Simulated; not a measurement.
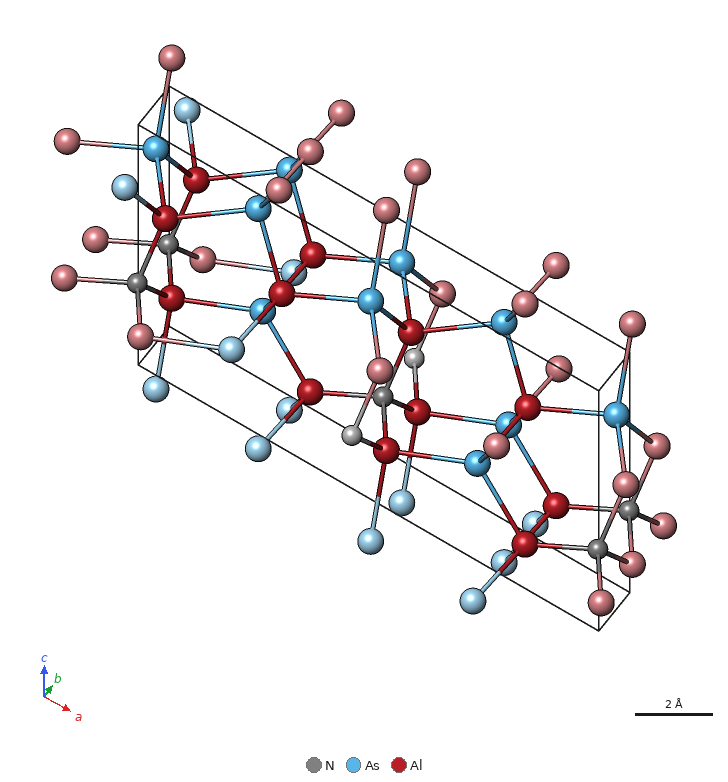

Figure 1. The input geometry (ball-and-stick view of the cell 2 times as large as that of the calculation, set on its symmetry axes, seen slightly off an axis; neighbours outside the cell are drawn fainter). An atom can appear more than once, as a periodic image. Near neighbours in the periodic cell (some may lie outside the picture): N has 4 Al at 1.95 to 2.16 Å; As has 4 Al at 2.36 to 2.53 Å; Al has 3 As at 2.40 to 2.52 Å and 1 N at 1.95 Å; Al has 4 As at 2.36 to 2.38 Å; Al has 2 As at 2.44 to 2.53 Å and 2 N at 2.16 Å.

**Single-point calculation, with input and output: Al4As3N**

Al4As3N (8 atoms in the cell), computed with DFT, PBE, plane waves, PAW, no spin polarisation.

The structure was built on a prototype by a generator; it need not be a known phase. The geometry comes from this level: r2SCAN. Figures and captions count atoms from 1; the log counts them from 0 in places.

Input file
```yaml
crystal:
  lattice:
    - [6.96390653, -1.9002402678, 0.0126265601]
    - [6.96390653, 1.9002402678, 0.0126265601]
    - [-3.0468449111, 0.0, 5.7687164108]
  atoms:
    - { symbol: "N", position: [0.0021092935, 0.0021092935, 0.6619147366] }
    - { symbol: As, position: [0.7393578706, 0.7393578706, 0.0604626271] }
    - { symbol: Al, position: [0.1600627121, 0.1600627121, 0.8158284366] }
    - { symbol: Al, position: [0.9409897739, 0.9409897739, 0.3255380871] }
    - { symbol: As, position: [0.495218614, 0.495218614, 0.1754354402] }
    - { symbol: As, position: [0.2634829136, 0.2634829136, 0.5942422546] }
    - { symbol: Al, position: [0.6878598227, 0.6878598227, 0.3573551959] }
    - { symbol: Al, position: [0.4609189996, 0.4609189996, 0.7592232219] }
kpoints:
  mp_grid: { grid: [8, 8, 4] }
  band_path:
    path:
      - [[0.0, 0.0, 0.0], [-0.2737616624433, 0.2737616624433, -1.170467546537e-17]]
      - [[0.2737616624433, 0.7262383375567, -1.256899931074e-16], [0.5, 0.5, -1.256899931074e-16], [0.0, 0.0, 0.0], [0.5, 0.5, -0.5], [0.2501513779062, 0.7498486220938, -0.5]]
      - [[-0.2501513779062, 0.2501513779062, -0.5], [-1.317063569695e-19, -8.303696228011e-20, -0.5], [0.0, 0.0, 0.0]]
      - [[-9.478677542337e-18, 0.5, -0.5], [0.0, 0.0, 0.0], [-1.606341503341e-17, 0.5, -6.28449965537e-17]]
    npoints: 10
hamiltonian:
  xc: pbe
scf:
  occupations: { method: fermi_dirac, width: 0.02 }
  n_extra_bands: 6
output:
  forces: true
  stress: true
  eigenvalues: true
```

Run on 4 threads of Arm Neoverse V2, 24 GiB of memory available, shared host.

Launched with:
```bash
dft run input.yaml --threads 4 --pin off --max-ram 6451MiB --backend cpu --events-out ev --progress --plain --runs-dir out
```

Log
```
scf.n_extra_bands = 6 over 31 filled bands (N_el = 62.0): the run solves 37 bands
Engine: dft, aarch64-unknown-linux-gnu
Pseudopotentials: kind: paw
Pseudopotential: N, paw, valence charge 5, recommended cutoff 420 eV (normal), N.paw
Pseudopotential: As, paw, valence charge 15, recommended cutoff 420 eV (normal), As.paw
Pseudopotential: Al, paw, valence charge 3, recommended cutoff 420 eV (normal), Al.paw
Functional definition: PBE
  parameter kappa = 0.804
  parameter beta = 0.06672455060314922
  exchange = pbe_x(kappa = kappa, mu = beta*pi^2/3)
  correlation = pbe_c(beta = beta)
Crystal: 8 atoms, lattice volume = 152.822 Å³
Basis set: ecut = 420 eV, 2987 PW (Γ), exchange–correlation on 100×100×90 points (8 copies of the dense FFT grid, shifted against one another)
Bands: 37, of which v1, the nominal top of the filled ones, is band 31 counted from 1 (30 counted from 0)
Symmetry: 2 space group operations
Space group: Cm (ITA 8), of the structure as read, at distance tolerance 5.3e-5 Å
k-points: 78 of 256 (time reversal used)
Non-local potential: N, projectors of the file, l = 0: 2, l = 1: 2, l = 2: 1
Non-local potential: As, projectors of the file, l = 0: 2, l = 1: 2, l = 2: 3, l = 3: 1
Non-local potential: Al, projectors of the file, l = 0: 2, l = 1: 2, l = 2: 1
PAW form: soft (Blöchl's): semilocal exchange-correlation on the pseudo side does not see the compensation charge
PAW one-centre angular grid: N, 110 points (default); XC on 64 Gauss nodes
PAW one-centre angular grid: As, 590 points (default); XC on 64 Gauss nodes
PAW one-centre angular grid: Al, 110 points (default); XC on 64 Gauss nodes
Initial density: superposition of atomic densities (neutral atoms: chi_scale 0, normalization atom), corrected by the library's trained network
Initial wavefunctions: pseudopotential atomic-orbital guess
Functional: x = pbe(κ = 0.804, μ = 0.2195149727645171), c = pbe(β = 0.06672455060314922)
SCF iter   1: F=—  HF=-17105.968984 eV  |F-HF|=—  |Δ(HF+E_count)|=         —  Δρ=2.04e-3  dr2=1.26e-2  ethr=1.77e-3  ⟨swp⟩=7.5  Hψ=13038  notcnv=0
preconditioner: auto → Resta (q_TF=auto, 2.347 Å⁻¹)  ε∞=4.9  [insulator: Δε(μ)=0.071 eV  Ē_g=8.575 eV  σ=0.020 eV  W_gap=0.70  n_scr=38 (ndim 8)  ℏωp=17.0 eV  f_vac=0.004  D(μ)=0.14/eV (n_scr^D=0)  ε∞_Penn≈4.9]
SCF iter   2: F=—  HF=-17105.966560 eV  |F-HF|=—  |Δ(HF+E_count)|=   2.42e-3  Δρ=1.17e-3  dr2=3.44e-3  ethr=2.03e-5  ⟨swp⟩=2.1  Hψ=4281  notcnv=0  defer=109
SCF iter   3: F=—  HF=-17105.966461 eV  |F-HF|=—  |Δ(HF+E_count)|=   9.93e-5  Δρ=7.05e-4  dr2=1.21e-3  ethr=5.55e-6  ⟨swp⟩=2.0  Hψ=4383  notcnv=0  defer=109
SCF iter   4: F=—  HF=-17105.966291 eV  |F-HF|=—  |Δ(HF+E_count)|=   1.70e-4  Δρ=1.57e-4  dr2=6.91e-5  ethr=1.95e-6  ⟨swp⟩=2.0  Hψ=3972  notcnv=0  defer=109
SCF iter   5: F=—  HF=-17105.966203 eV  |F-HF|=—  |Δ(HF+E_count)|=   8.88e-5  Δρ=4.02e-5  dr2=3.60e-6  ethr=1.11e-7  ⟨swp⟩=2.0  Hψ=4807  notcnv=0  defer=109
SCF iter   6: F=—  HF=-17105.966203 eV  |F-HF|=—  |Δ(HF+E_count)|=   8.47e-8  Δρ=1.92e-5  dr2=8.08e-7  ethr=5.80e-9  ⟨swp⟩=2.0  Hψ=4807  notcnv=0  defer=109
SCF iter   7: F=—  HF=-17105.966202 eV  |F-HF|=—  |Δ(HF+E_count)|=   1.50e-7  Δρ=8.18e-6  dr2=1.35e-7  ethr=1.30e-9  ⟨swp⟩=2.0  Hψ=4805  notcnv=0  defer=109
SCF iter   8: F=-17105.966203 eV  HF=-17105.966203 eV  |F-HF|=6.29e-9  |Δ(HF+E_count)|=   9.32e-8  Δρ=1.82e-6  dr2=7.80e-9  ethr=1.61e-10  ⟨swp⟩=9.5  Hψ=11132  notcnv=0
SCF 1 converged in 8 iterations: F = -17105.966203 eV  dr2 = 7.80e-9
  greatest PAW one-centre occupation: 0.999 electrons in one spin orbital (limit 2), on the As atom at site 1 (counted from 0), in its partial waves of l = 2
NSCF: frozen V_eff on 94 k-points
SCF converged after 8 iterations
Free energy (F): -17105.966203 eV
Harris-Foulkes:  -17105.966203 eV  (|F-HF|=6.29e-9)
Internal energy: -17105.965985 eV  (E = F + TS)
E sigma→0 (E₀):  -17105.966094 eV
Entropy (-TS):   -0.000218 eV (-0.027 meV/atom)
Fermi energy:    7.504839 eV
--- Per-component energies (eV) ---
  E_band       = -753.681887
  E_kinetic    = 535.905144
  E_local      = -6570.141746  (includes V_loc(G=0)·N_el)
  E_nonlocal   = -1925.598388
  E_hartree    = 3488.550783
  E_xc         = -458.655586
  E_vxc        = -432.700564  (∫ρ·V_xc dr)
  E_paw        = -7502.643087  (= ΣΔE_a)
  E_vpaw       = 661.751160  (= ΣTr[D̂ρ^β])
  E_aug_tail   = 0.000106  (compensation charges beyond the density's cutoff)
  E_ewald      = -4673.383211
  E_smearing   = -0.000218  (= −TS)
  E_closure    = 0.000000  (closes the sum)
  Σ components = -17105.966203   (vs F -17105.966203, Δ=0.00e0)
--- Forces (eV/Å), atoms counted from 1 ---
  atom   1  N     -0.11422412    -0.00000000     0.05265202
  atom   2  As     0.09690584     0.00000000    -0.02604837
  atom   3  Al    -0.06945499    -0.00000000    -0.08394588
  atom   4  Al    -0.05765652     0.00000000     0.08898007
  atom   5  As    -0.05573024    -0.00000000    -0.10451002
  atom   6  As     0.04125898     0.00000000     0.09445074
  atom   7  Al    -0.03105518    -0.00000000     0.01801638
  atom   8  Al     0.18994087     0.00000000    -0.03959364
  max |Σ_I F_I| component: 1.54e-5 eV/Å
--- Stress (GPa, compression-positive) ---
        2.205819      -0.000000       0.071430
       -0.000000       2.210896       0.000000
        0.071449       0.000000       2.287138
  P = ⅓ Tr σ = 2.2346 GPa (22.346 kbar)
--- Band table (eV; the first three rows and the last of 78) ---
  k-point 0: bands = ["-27.2755", "-27.2654", "-27.2623", "-27.2433", "-27.2329", "-27.1443", "-27.1363", "-27.1276", "-27.1077", "-27.0952", "-27.0890", "-27.0732", "-27.0713", "-27.0522", "-27.0435", "-7.6045", "-4.6541", "-3.3457", "-3.0706", "0.7384", "1.0977", "1.6748", "3.4985", "4.2583", "4.8702", "5.4377", "5.7919", "6.4128", "6.9941", "7.2819", "7.4107", "7.5302", "9.6941", "9.8063", "10.4703", "10.7494", "11.0216"]
  k-point 1: bands = ["-27.2755", "-27.2654", "-27.2623", "-27.2433", "-27.2329", "-27.1443", "-27.1363", "-27.1276", "-27.1077", "-27.0952", "-27.0890", "-27.0732", "-27.0713", "-27.0522", "-27.0435", "-7.5838", "-4.5720", "-3.5091", "-3.2686", "1.0728", "1.4304", "2.3260", "3.5051", "3.5748", "4.6271", "5.2273", "5.9084", "6.0691", "6.3592", "6.8494", "7.2094", "7.9153", "9.7839", "10.2822", "10.7918", "11.1665", "11.6261"]
  k-point 2: bands = ["-27.2755", "-27.2654", "-27.2623", "-27.2433", "-27.2329", "-27.1443", "-27.1363", "-27.1276", "-27.1077", "-27.0951", "-27.0890", "-27.0732", "-27.0713", "-27.0522", "-27.0435", "-7.5628", "-4.4258", "-3.8216", "-3.3511", "1.5029", "2.0762", "2.5659", "3.5124", "3.7231", "3.9020", "4.6473", "5.1823", "5.9666", "6.5084", "6.7018", "6.8657", "8.5449", "10.0767", "10.2271", "10.8497", "11.0869", "11.5618"]
  k-point 77: bands = ["-27.2755", "-27.2654", "-27.2623", "-27.2433", "-27.2329", "-27.1443", "-27.1363", "-27.1276", "-27.1077", "-27.0951", "-27.0890", "-27.0732", "-27.0713", "-27.0522", "-27.0435", "-7.5645", "-4.3714", "-3.8589", "-3.3841", "1.5208", "1.9341", "3.0356", "3.3420", "3.5148", "4.1201", "4.5127", "5.0597", "5.9443", "6.4577", "6.8128", "6.9546", "8.6013", "10.0819", "10.2725", "10.4766", "11.0512", "11.8181"]
```

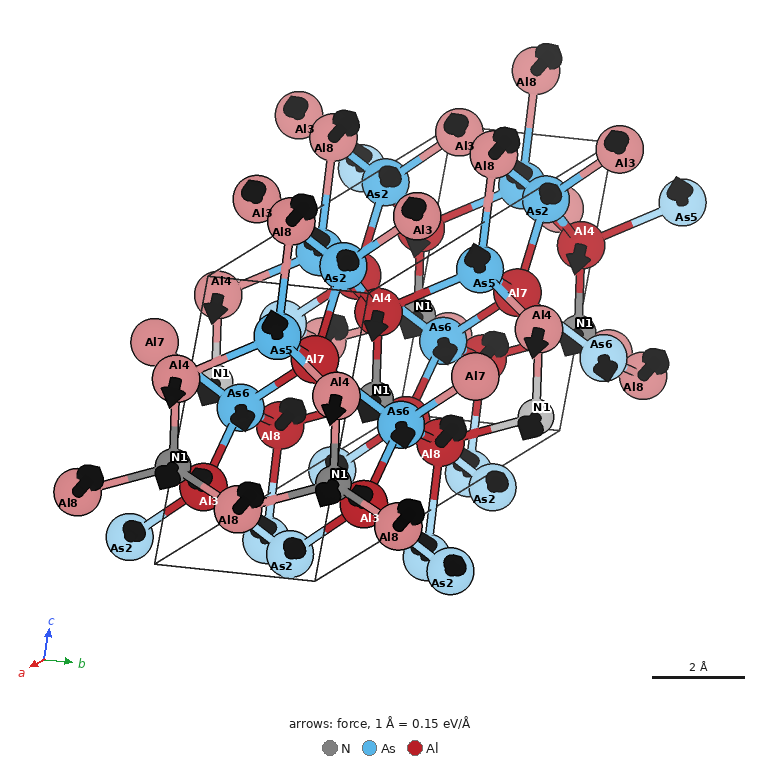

Figure 2. Forces on the atoms as black arrows (ball-and-stick view of the cell 2 times as large as that of the calculation, set on its symmetry axes, seen slightly off an axis; neighbours outside the cell are drawn fainter; atoms are numbered from 1 in the order of the input). The largest act on Al8 (0.19 eV/Å); N1 (0.13 eV/Å); As5 (0.12 eV/Å); Al3, Al4 (0.11 eV/Å), among others. The geometry is not a stationary point of this energy.

Key numbers

```csv
quantity,value
outcome,converged
space group (tolerance 0.01 Å),Cm (8)
electrons treated,62
free energy,−17105.9662 eV
Fermi energy,7.505 eV
band gap,0.05 eV
pressure,2.23 GPa
largest force (length of the vector),0.194 eV/Å
wall time,17 s (CPU time 67 s)
peak memory,0.66 GiB
```
